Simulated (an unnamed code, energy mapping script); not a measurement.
# VSe in a distorted zinc-blende structure: exchange couplings from total energies

Aim: the exchange couplings of VSe in a distorted zinc-blende structure from the energies of a few collinear orders, and the ordering temperature that they give.

Program: the unnamed code. Level of theory: PBE with U = 1.28 eV on V d, ortho-atomic projectors; plane waves, U on orthogonalised atomic orbitals unless named otherwise, collinear spin, no spin–orbit coupling. Results are calculated unless marked as measured.

### 1. Starting point

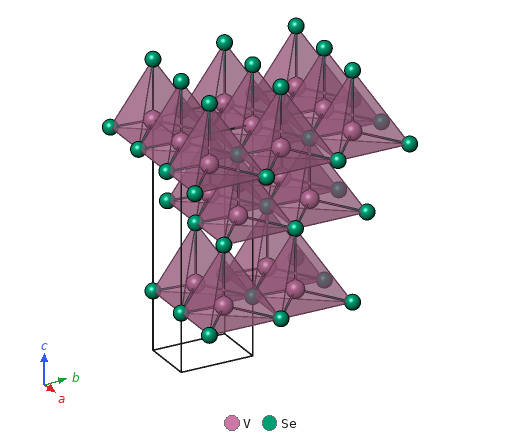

Start, viewed slightly off an axis; vanadium pink, selenium teal. 2×2×1 cells are drawn. This picture shows the conventional cell, with its axes. Bonds to atoms that aren't drawn are left out. Some periodic images of atoms are drawn too.

This cell was built for the study (zincblende prototype, lattice guessed from radii), not taken from an experiment; the compound need not form in this structure.

The cell was relaxed beforehand in the unnamed code under PBEsol with U = 3.2 eV on V d, ortho-atomic projectors, from parallel moments.

A Hubbard U penalises fractional filling of the shell. It raises the cost of virtual hops to the neighbours, so couplings that rest on such hops usually weaken.

### 2. A run to fix the orbital filling

A corrected shell can settle in several orbital fillings. One parallel run, with an occupation width a fifth wider than the orders use, therefore is to supply the occupation matrices. All orders start from them.

Input file input.yaml:

```yaml
crystal:
  lattice:
    - [0.0, 2.961721555, 2.961721555]
    - [2.850924394, 0.110797161, 2.850924394]
    - [2.961721555, 2.961721555, 0.0]
  atoms:
    - { symbol: V, position: [0.994351903, 0.016944291, 0.994351903], spin: 2.0 }
    - { symbol: Se, position: [0.255648097, 0.233055709, 0.255648097] }
magnetization:
  spin_polarized: true
kpoints:
  mp_grid: { grid: [12, 12, 12] }
hamiltonian:
  xc: pbe
  hubbard:
    sites: [{ species: V, l: d, u_eff: 1.28 }]
    projectors: ortho-atomic
scf:
  occupations: { method: fermi_dirac, width: 0.06 }
output:
  eigenvalues: true
```

Command:

```
$ dft run input.yaml --threads 4 --pin off --max-ram 8192MiB --backend cpu --events-out ev --progress --plain --runs-dir out
```

Numbers of over 12 decimals in the logs are rounded to 6 here.

Output:

```text
Engine: dft, aarch64-unknown-linux-gnu
Pseudopotentials: kind: paw
Pseudopotential: V, paw, valence charge 13, recommended cutoff 420 eV (normal), V.paw
Pseudopotential: Se, paw, valence charge 16, recommended cutoff 420 eV (normal), Se.paw
Functional definition: PBE
  parameter kappa = 0.804
  parameter beta = 0.066725
  exchange = pbe_x(kappa = kappa, mu = beta*pi^2/3)
  correlation = pbe_c(beta = beta)
Crystal: 2 atoms, lattice volume = 49.044 Å³
Basis set: ecut = 420 eV, 941 PW (Γ)
Bands: 20, of which v1, the nominal top of the filled ones, is band 15 counted from 1 (14 counted from 0)
Symmetry: 6 space group operations
Space group: R3m (ITA 160), of the structure as read, at distance tolerance 3.7e-5 Å
Magnetic group: BNS 160.65 (UNI 1295), of the structure as read, at distance tolerance 3.7e-5 Å
k-points: 189 of 1728 (time reversal used)
Non-local potential: V, projectors of the file, l = 0: 3, l = 1: 2, l = 2: 3, l = 3: 1
Non-local potential: Se, projectors of the file, l = 0: 2, l = 1: 2, l = 2: 3, l = 3: 1
PAW form: soft (Blöchl's): semilocal exchange-correlation on the pseudo side does not see the compensation charge
PAW one-centre angular grid: V, 590 points (default); XC on 64 Gauss nodes
PAW one-centre angular grid: Se, 590 points (default); XC on 64 Gauss nodes
Initial density: superposition of atomic densities (chi_scale 0.1, normalization cell, long waves kept (reshape's long-wave potential 0.00 eV rms))
Starting moments: Σ|m| = 2 μB on 1 of 2 sites
Initial wavefunctions: pseudopotential atomic-orbital guess
Functional: x = pbe(κ = 0.804, μ = 0.219515), c = pbe(β = 0.066725)
SCF iter   1: F=—  HF=-8383.117105 eV  |F-HF|=—  |Δ(HF+E_count)|=         —  Δρ=1.27e-1 (↑1.27e-1 ↓3.64e-2)  dr2=1.68e1  dr2_m=1.16e0  M=3.000 μB ∫|m|=3.463 μB  β_m=1.00  ethr=3.10e-3  ⟨swp⟩=4.7  Hψ=30121  notcnv=0
preconditioner: auto → Kerker (q_TF=auto, 2.500 Å⁻¹)  [metal: Δε(μ)=0.010 eV  Ē_g=7.019 eV  σ=0.060 eV  W_gap=0.04  n_scr=14 (ndim 8)  ℏωp=17.6 eV  f_vac=0.002  D(μ)=0.93/eV (n_scr^D=6)]
spin=Collinear: Kerker preconditioning applied to the charge; magnetization (m = ρ↑ − ρ↓) channel mixes plain (no charge-response kernel on spin).
SCF iter   2: F=—  HF=-8381.144217 eV  |F-HF|=—  |Δ(HF+E_count)|=    1.97e0  Δρ=2.18e-2 (↑2.18e-2 ↓2.04e-2)  dr2=1.13e0  dr2_m=3.29e-2  M=3.000 μB ∫|m|=3.408 μB  β_m=1.00  ethr=3.10e-3  ⟨swp⟩=2.9  Hψ=19202  notcnv=0  defer=55
SCF iter   3: F=—  HF=-8381.183579 eV  |F-HF|=—  |Δ(HF+E_count)|=   3.94e-2  Δρ=1.56e-2 (↑1.56e-2 ↓1.11e-2)  dr2=3.26e-1  dr2_m=1.11e-2  M=3.000 μB ∫|m|=3.382 μB  β_m=1.00  ethr=3.10e-3  ⟨swp⟩=2.0  Hψ=10888  notcnv=0  defer=55
[...]
SCF iter  14: F=—  HF=-8381.248064 eV  |F-HF|=—  |Δ(HF+E_count)|=   9.76e-7  Δρ=2.86e-5 (↑2.86e-5 ↓1.78e-5)  dr2=7.43e-7  dr2_m=6.83e-8  M=3.000 μB ∫|m|=3.331 μB  β_m=0.93  ethr=3.21e-8  ⟨swp⟩=2.0  Hψ=12832  notcnv=0  defer=55
SCF iter  15: F=—  HF=-8381.248065 eV  |F-HF|=—  |Δ(HF+E_count)|=   6.50e-7  Δρ=7.32e-6 (↑7.32e-6 ↓5.51e-6)  dr2=1.00e-7  dr2_m=2.64e-9  M=3.000 μB ∫|m|=3.331 μB  β_m=0.97  ethr=2.56e-9  ⟨swp⟩=2.1  Hψ=9680  notcnv=0  defer=55
iter 16 met the thresholds in force, and the SCF goes on: an eigenvalue changes by 0.54 meV, over its tolerance of 0.50 meV (output.eigenvalues, Limitations)
SCF iter  16: F=-8381.248065 eV  HF=-8381.248065 eV  |F-HF|=3.23e-9  |Δ(HF+E_count)|=   6.76e-8  Δρ=4.67e-6 (↑4.67e-6 ↓2.25e-6)  dr2=2.21e-8  dr2_m=1.35e-9  M=3.000 μB ∫|m|=3.331 μB  β_m=0.98  ethr=3.45e-10  ⟨swp⟩=3.2  Hψ=20446  notcnv=0
SCF iter  17: F=-8381.248065 eV  HF=-8381.248065 eV  |F-HF|=7.28e-11  |Δ(HF+E_count)|=   1.52e-8  Δρ=1.83e-6 (↑1.83e-6 ↓7.14e-7)  dr2=2.99e-9  dr2_m=3.17e-10  M=3.000 μB ∫|m|=3.331 μB  ethr=7.64e-11  ⟨swp⟩=1.0  Hψ=19882  notcnv=0
SCF 1 converged in 17 iterations: F = -8381.248065 eV  dr2 = 2.99e-9
[...]
SCF converged after 17 iterations
an eigenvalue changed by more than its tolerance at an iteration that met the thresholds in force, so the SCF went on 1 time: the last check found none over its tolerance
Magnetization: 3.0000 μB (16.0000 up, 13.0000 down)
Absolute magnetization: 3.3171 μB (∫|ρ↑−ρ↓|, with the PAW one-centre terms)
Spin contamination: 0.0613 ħ² per cell (⟨S²⟩ above its minimum at these occupations)
Per-site moments (μB) at R_I (Å): [(2.486064, 1.038199), (-0.128099, 1.038199)]
Free energy (F): -8381.248065 eV
Harris-Foulkes:  -8381.248065 eV  (|F-HF|=7.28e-11)
Internal energy: -8381.230437 eV  (E = F + TS)
E sigma→0 (E₀):  -8381.239251 eV
Entropy (-TS):   -0.017628 eV (-8.814 meV/atom)
Fermi energy:    8.871867 eV
--- Per-component energies (eV) ---
  E_band       = -636.374234
  E_kinetic    = 452.961408
  E_local      = -4009.163471  (includes V_loc(G=0)·N_el)
  E_nonlocal   = -635.134802
  E_hartree    = 1900.635759
  E_xc         = -232.777141
  E_vxc        = -260.987014  (∫ρ·V_xc dr)
  E_hubbard    = 0.765305  (on-site DFT+U / exact-exchange correction)
  E_vhub       = -0.893390  (the Hubbard potential's part of the band-sum identity)
  E_paw        = -3028.060274  (= ΣΔE_a)
  E_vpaw       = 15.570372  (= ΣTr[D̂ρ^β])
  E_aug_tail   = -0.000284  (compensation charges beyond the density's cutoff)
  E_ewald      = -2830.456938
  E_smearing   = -0.017628  (= −TS)
  E_closure    = 0.000000  (closes the sum)
  Σ components = -8381.248065   (vs F -8381.248065, Δ=0.00e0)
--- Band table (eV; the first three rows and the last of 378) ---
  k-point 0 ↑: bands = [... 11 lower, 4.7576, 5.2072, 7.2271, 7.2271, 9.5219, 11.0579, 11.0865, 11.0865, ... 1 higher]
  k-point 1 ↑: bands = [... 11 lower, 4.7776, 5.1930, 7.2180, 7.2318, 9.6471, 10.8470, 10.9775, 11.1099, ... 1 higher]
  k-point 2 ↑: bands = [... 11 lower, 4.8305, 5.1804, 7.2042, 7.2580, 9.6628, 10.6670, 10.6953, 11.1073, ... 1 higher]
  k-point 188 ↓: bands = [... 11 lower, 4.8168, 5.5680, 9.7006, 10.4952, 11.2874, 11.6485, 12.1256, 14.9152, ... 1 higher]
Occupation matrices written to <dir>
```

Wall time 18 s (4 threads of Arm Neoverse V1, shared host); peak memory 0.68 GiB; 70 s of CPU time.

Reading the cycles: dr2 is the Hartree energy of the density residual (eV), the measure of convergence; HF is the Harris–Foulkes estimate of the energy, which meets the free energy F at convergence.

This step gave:

| Quantity | Value |
| --- | --- |
| final state | ferromagnetic |
| electrons in the corrected shells | 3.787 e |
| largest moment | 2.486 μB |

### 3. Order 1: parallel, cell A of 4 atoms

Each cell gets its own parallel run on the same mesh, so that most of the mesh error cancels in the differences.

Input file input.yaml:

```yaml
crystal:
  lattice:
    - [-0.110797161, -2.850924394, 2.850924394]
    - [0.0, -2.961721555, -2.961721555]
    - [5.812645949, 0.110797161, -0.110797161]
  atoms:
    - { symbol: V, position: [0.011296194, 0.0, 0.005648097], spin: 2.0 }
    - { symbol: V, position: [0.511296194, 0.5, 0.505648097], spin: 2.0 }
    - { symbol: Se, position: [0.488703806, 0.0, 0.744351903] }
    - { symbol: Se, position: [0.988703806, 0.5, 0.244351903] }
magnetization:
  spin_polarized: true
kpoints:
  mp_grid: { grid: [10, 9, 7] }
hamiltonian:
  xc: pbe
  hubbard:
    sites:
      - { species: V, l: d, u_eff: 1.28 }
      - { site: 0, l: d, u_eff: 1.28, starting_ns: [{ spin: up, occupation_matrix: v1_major }, { spin: down, occupation_matrix: v1_minor }] }
      - { site: 1, l: d, u_eff: 1.28, starting_ns: [{ spin: up, occupation_matrix: v1_major }, { spin: down, occupation_matrix: v1_minor }] }
    projectors: ortho-atomic
    occupation_matrices:
      v1_major:
        matrix:
          - [0.924, -0.012, 0.012, 0.0, 0.024]
          - [-0.012, 0.529, 0.046, -0.021, -0.046]
          - [0.012, 0.046, 0.529, -0.021, 0.046]
          - [0.0, -0.021, -0.021, 0.924, 0.0]
          - [0.024, -0.046, 0.046, 0.0, 0.529]
      v1_minor:
        matrix:
          - [0.036, 0.002, -0.002, 0.0, -0.004]
          - [0.002, 0.094, -0.004, 0.004, 0.004]
          - [-0.002, -0.004, 0.094, 0.004, -0.004]
          - [0.0, 0.004, 0.004, 0.036, 0.0]
          - [-0.004, 0.004, -0.004, 0.0, 0.094]
scf:
  occupations: { method: fermi_dirac, width: 0.05 }
output:
  eigenvalues: true
```

Output:

```text
Warning: crystal.symmetry: narrowed to the stabiliser of the occupation matrices — unitary ops 4 → 2; lowered by the specified shells (site 0, l: d), (site 1, l: d); largest admitted image defect 4.4e-16, smallest excluded 5.4e-4 — at a rounding scale rather than a splitting's, so precision (not physics) most likely lowered the group: (i) a fixed point transcribed at too few decimals — re-emit the block at full precision (to 7 decimals or more, rounded to nearest) from a symmetrised source (a converged report's `n_mat` / `n_mat_spinor`) (of a frozen-density pass: in the run whose state it reads); [rest of the remark cut]
[...]
Crystal: 4 atoms, lattice volume = 98.087 Å³
Basis set: ecut = 420 eV, 1887 PW (Γ)
Bands: 38, of which v1, the nominal top of the filled ones, is band 29 counted from 1 (28 counted from 0)
Symmetry: 2 space group operations
k-points: 316 of 630 (time reversal used)
[...]
Starting moments: Σ|m| = 4 μB on 2 of 4 sites
[...]
SCF iter   1: F=—  HF=-16766.729236 eV  |F-HF|=—  |Δ(HF+E_count)|=         —  Δρ=1.30e-1 (↑1.30e-1 ↓3.62e-2)  dr2=3.46e1  dr2_m=2.48e0  M=6.000 μB ∫|m|=7.020 μB  β_m=1.00  ethr=3.10e-3  ⟨swp⟩=5.5  Hψ=80193  notcnv=0  defer=20
[...]
SCF iter  15: F=-16762.490241 eV  HF=-16762.490241 eV  |F-HF|=2.35e-8  |Δ(HF+E_count)|=   1.05e-7  Δρ=4.75e-6 (↑4.75e-6 ↓3.08e-6)  dr2=6.51e-8  dr2_m=2.28e-9  M=6.000 μB ∫|m|=6.662 μB  ethr=1.72e-10  ⟨swp⟩=4.0  Hψ=76036  notcnv=0
SCF 1 converged in 15 iterations: F = -16762.490241 eV  dr2 = 6.51e-8
[...]
SCF converged after 15 iterations
Magnetization: 6.0000 μB (32.0000 up, 26.0000 down)
Absolute magnetization: 6.6346 μB (∫|ρ↑−ρ↓|, with the PAW one-centre terms)
[...]
Per-site moments (μB) at R_I (Å): [(2.486208, 1.038199), (2.486208, 1.038199), (-0.128142, 1.038199), (-0.128142, 1.038199)]
Free energy (F): -16762.490241 eV
[...]
Internal energy: -16762.464952 eV  (E = F + TS)
E sigma→0 (E₀):  -16762.477597 eV
Entropy (-TS):   -0.025290 eV (-6.322 meV/atom)
Fermi energy:    8.875942 eV
[...]
--- Specified on-site occupations, and those of the state reported ---
  electrons in the specified blocks: 7.5780 specified, 7.5752 found
  site 0 (l=d) ↑: largest change of an orbital's occupation 0.0053; electrons 3.4350 specified, 3.4341 found; spectral distance 0.0062
[...]
site 0 (l=d) ↓: largest change of an orbital's occupation 0.0007; electrons 0.3540 specified, 0.3535 found; spectral distance 0.0004
[...]
--- Band table (eV; the first three rows and the last of 632) ---
  k-point 0 ↑: bands = [... 25 lower, 5.3567, 7.2273, 7.2274, 7.3473, 7.5807, 7.6685, 8.6367, 8.8904, ... 5 higher]
  k-point 1 ↑: bands = [... 25 lower, 5.3324, 7.1524, 7.2017, 7.2440, 7.5618, 8.0284, 8.7350, 9.0042, ... 5 higher]
  k-point 2 ↑: bands = [... 25 lower, 5.2721, 7.0071, 7.1319, 7.2907, 7.5102, 8.6156, 9.0137, 9.3280, ... 5 higher]
  k-point 315 ↓: bands = [... 25 lower, 5.5933, 9.3682, 9.3864, 10.6711, 10.7123, 11.1967, 11.2199, 11.3791, ... 5 higher]
Occupation matrices written to <dir>
```

The job ended after 1.8 min (4 threads; peak memory 2 GiB; 7 min of CPU time).

Spin moment in the sphere by atom:

| atom | spin moment in the sphere (μB) |
| --- | --- |
| V1 | 2.49 |
| V2 | 2.49 |
| Se3 | -0.13 |
| Se4 | -0.13 |

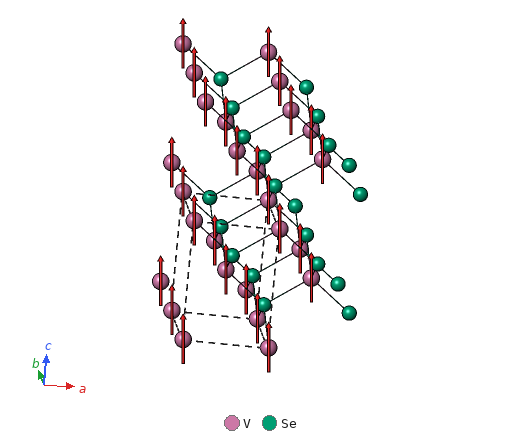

Spin moment in the sphere as arrows, the longest 2.49 μB. Up and down stand for the sign. Arrows give size and sign along the axis of quantisation, drawn up and down the page. Bonds to atoms that aren't drawn are left out. 2×2×2 cells are drawn. Some periodic images of atoms are drawn too.

The run ends ferromagnetic.

### 4. Order 2: compensated +−, cell A of 4 atoms

This order reverses 4 of the 6 neighbours at 4.03 Å, 4 of the 6 neighbours at 4.19 Å and 0 of the 6 neighbours at 5.82 Å, counted for an average magnetic atom.

input.yaml, as its differences from that of step 3:

```diff
@@ -7,3 +7,3 @@
     - { symbol: V, position: [0.011296194, 0.0, 0.005648097], spin: 2.0 }
-    - { symbol: V, position: [0.511296194, 0.5, 0.505648097], spin: 2.0 }
+    - { symbol: V, position: [0.511296194, 0.5, 0.505648097], spin: -2.0 }
     - { symbol: Se, position: [0.488703806, 0.0, 0.744351903] }
@@ -20,3 +20,3 @@
       - { site: 0, l: d, u_eff: 1.28, starting_ns: [{ spin: up, occupation_matrix: v1_major }, { spin: down, occupation_matrix: v1_minor }] }
-      - { site: 1, l: d, u_eff: 1.28, starting_ns: [{ spin: up, occupation_matrix: v1_major }, { spin: down, occupation_matrix: v1_minor }] }
+      - { site: 1, l: d, u_eff: 1.28, starting_ns: [{ spin: up, occupation_matrix: v1_minor }, { spin: down, occupation_matrix: v1_major }] }
     projectors: ortho-atomic
```

Output:

```text
[...]
Crystal: 4 atoms, lattice volume = 98.087 Å³
Basis set: ecut = 420 eV, 1887 PW (Γ)
Bands: 38, of which v1, the nominal top of the filled ones, is band 29 counted from 1 (28 counted from 0)
Symmetry: 1 space group operations
k-points: 316 of 630 (time reversal used)
[...]
Starting moments: Σ|m| = 4 μB on 2 of 4 sites
[...]
the translation (0.5, 0.5, 0.5) carries every atom to within crystal.symmetry.tolerance of an atom of its element with the starting moment reversed, but both spin channels are solved: the dense FFT box has an odd point count along it
SCF iter   1: F=—  HF=-16766.183859 eV  |F-HF|=—  |Δ(HF+E_count)|=         —  Δρ=8.99e-2 (↑8.99e-2 ↓8.99e-2)  dr2=3.40e1  dr2_m=1.68e0  M=-0.000 μB ∫|m|=6.284 μB  β_m=1.00  ethr=3.10e-3  ⟨swp⟩=5.3  Hψ=80029  notcnv=0  defer=210
[...]
SCF iter  22: F=-16762.155809 eV  HF=-16762.155809 eV  |F-HF|=1.19e-8  |Δ(HF+E_count)|=   1.90e-7  Δρ=3.00e-6 (↑3.00e-6 ↓2.85e-6)  dr2=1.40e-8  dr2_m=3.19e-9  M=0.000 μB ∫|m|=5.613 μB  ethr=1.15e-10  ⟨swp⟩=1.0  Hψ=68382  notcnv=0
SCF 1 converged in 22 iterations: F = -16762.155809 eV  dr2 = 1.40e-8
[...]
SCF converged after 22 iterations
[...]
Magnetization: 0.0000 μB (29.0000 up, 29.0000 down)
Absolute magnetization: 5.6162 μB (∫|ρ↑−ρ↓|, with the PAW one-centre terms)
[...]
Per-site moments (μB) at R_I (Å): [(2.223181, 1.038199), (-2.223175, 1.038199), (0.00857106, 1.038199), (-0.00857078, 1.038199)]
Free energy (F): -16762.155809 eV
[...]
Internal energy: -16762.134133 eV  (E = F + TS)
E sigma→0 (E₀):  -16762.144971 eV
Entropy (-TS):   -0.021675 eV (-5.419 meV/atom)
Fermi energy:    8.647440 eV
[...]
--- Specified on-site occupations, and those of the state reported ---
  electrons in the specified blocks: 7.5780 specified, 7.5553 found
[...]
--- Band table (eV; the first three rows and the last of 632) ---
  k-point 0 ↑: bands = [... 25 lower, 5.6003, 7.1562, 7.3882, 8.2455, 9.3756, 9.6142, 9.8870, 10.7204, ... 5 higher]
  k-point 1 ↑: bands = [... 25 lower, 5.5849, 7.1574, 7.3102, 8.4231, 9.4211, 9.6692, 10.0976, 10.7579, ... 5 higher]
  k-point 2 ↑: bands = [... 25 lower, 5.5688, 7.1602, 7.1976, 8.7686, 9.5337, 9.7924, 10.5882, 10.9132, ... 5 higher]
  k-point 315 ↓: bands = [... 25 lower, 5.4631, 7.4610, 7.5783, 7.7750, 8.0776, 8.9579, 10.0704, 10.2009, ... 5 higher]
Occupation matrices written to <dir>
```

It took 2.9 min on 4 threads; peak memory 2 GiB.

Spin moment in the sphere by atom:

| atom | spin moment in the sphere (μB) |
| --- | --- |
| V1 | 2.22 |
| V2 | -2.22 |
| Se3 | 0.01 |
| Se4 | -0.01 |

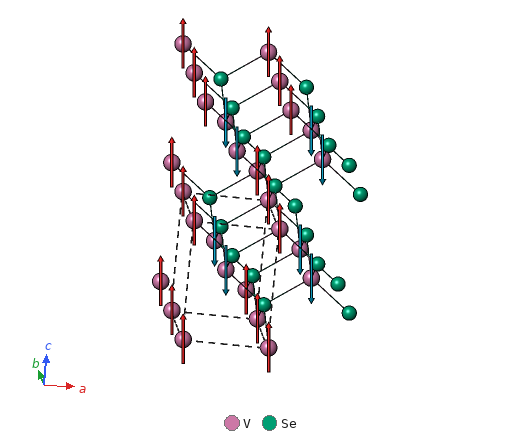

Spin moment in the sphere as arrows, the longest 2.22 μB. Up and down stand for the sign. Arrows give size and sign along the axis of quantisation, drawn up and down the page. The two directions have two colours. Bonds to atoms that aren't drawn are left out. 2×2×2 cells are drawn. Some periodic images of atoms are drawn too.

The run ends antiferromagnetic, 166.31 meV a magnetic atom above the parallel order of its cell, a difference that unlike orbital or electronic states can set, not exchange alone (energies taken at zero occupation width, not the printed F).

### 5. Parallel start in cell B (4 atoms)

A new cell needs its own zero of energy.

This run holds the same structure in another cell (b 4.189 → 4.033 Å, c 5.815 → 7.166 Å, α 90.0 → 92.5°, β 93.1 → 105.0°, γ 90.0 → 117.4°).

Input file input.yaml:

```yaml
crystal:
  lattice:
    - [-2.850924394, -0.110797161, -2.850924394]
    - [2.850924394, -2.850924394, -0.110797161]
    - [-3.072518716, -2.850924394, 5.812645949]
  atoms:
    - { symbol: V, position: [0.994351903, 0.508472146, 0.502824048], spin: 2.0 }
    - { symbol: V, position: [0.994351903, 0.008472146, 0.002824049], spin: 2.0 }
    - { symbol: Se, position: [0.255648097, 0.616527854, 0.872175951] }
    - { symbol: Se, position: [0.255648097, 0.116527854, 0.372175952] }
magnetization:
  spin_polarized: true
kpoints:
  mp_grid: { grid: [12, 12, 12] }
hamiltonian:
  xc: pbe
  hubbard:
    sites:
      - { species: V, l: d, u_eff: 1.28 }
      - { site: 0, l: d, u_eff: 1.28, starting_ns: [{ spin: up, occupation_matrix: v1_major }, { spin: down, occupation_matrix: v1_minor }] }
      - { site: 1, l: d, u_eff: 1.28, starting_ns: [{ spin: up, occupation_matrix: v1_major }, { spin: down, occupation_matrix: v1_minor }] }
    projectors: ortho-atomic
    occupation_matrices:
      v1_major:
        matrix:
          - [0.924, -0.012, 0.012, 0.0, 0.024]
          - [-0.012, 0.529, 0.046, -0.021, -0.046]
          - [0.012, 0.046, 0.529, -0.021, 0.046]
          - [0.0, -0.021, -0.021, 0.924, 0.0]
          - [0.024, -0.046, 0.046, 0.0, 0.529]
      v1_minor:
        matrix:
          - [0.036, 0.002, -0.002, 0.0, -0.004]
          - [0.002, 0.094, -0.004, 0.004, 0.004]
          - [-0.002, -0.004, 0.094, 0.004, -0.004]
          - [0.0, 0.004, 0.004, 0.036, 0.0]
          - [-0.004, 0.004, -0.004, 0.0, 0.094]
scf:
  occupations: { method: fermi_dirac, width: 0.05 }
output:
  eigenvalues: true
```

Output:

```text
[...]
Crystal: 4 atoms, lattice volume = 98.087 Å³
Basis set: ecut = 420 eV, 1891 PW (Γ)
Bands: 38, of which v1, the nominal top of the filled ones, is band 29 counted from 1 (28 counted from 0)
Symmetry: 2 space group operations
k-points: 868 of 1728 (time reversal used)
[...]
Starting moments: Σ|m| = 4 μB on 2 of 4 sites
[...]
k-point 0 ↑: bands = [... 25 lower, 5.2098, 7.2266, 7.2270, 7.4037, 7.6232, 8.1839, 9.5184, 9.5220, ... 5 higher]
  k-point 1 ↑: bands = [... 25 lower, 5.2050, 7.2245, 7.2275, 7.3918, 7.6089, 8.2162, 9.5494, 9.5585, ... 5 higher]
  k-point 2 ↑: bands = [... 25 lower, 5.1954, 7.2180, 7.2314, 7.3599, 7.5690, 8.3122, 9.6381, 9.6468, ... 5 higher]
  k-point 867 ↓: bands = [... 25 lower, 5.6124, 9.3146, 10.7036, 10.7830, 11.1927, 11.1933, 11.1934, 11.2308, ... 5 higher]
Occupation matrices written to <dir>
[key lines of the parts left out:]
SCF converged after 16 iterations
Magnetization: 6.0000 μB (32.0000 up, 26.0000 down)
Free energy (F): -16762.490573 eV
Fermi energy:    8.873216 eV
```

Elapsed: 5.1 min, on 4 threads; peak memory 4.8 GiB.

The run ends ferromagnetic. For each magnetic atom its energy differs from the parallel run of the first cell by -0.29 meV, an error that one common reference would have brought in.

(Continued in part 2 of 2.)

[Logs and program files are shortened in this print: banners, set-up blocks, solver, clock and traceback lines can be left out without a mark of their own.]

[Logs are printed without paths, hosts, clocks, repeated set-up lines and the standing remarks that a program may print on its own settings, such as how far it seeks lower states.]

[Hosts, paths, dates, database ids (printed as entryN), source tags and the programs' standing remarks are cut or masked in the printed files.]

[Where a cell is said to come from a database of computed structures, the database is the Materials Project.]
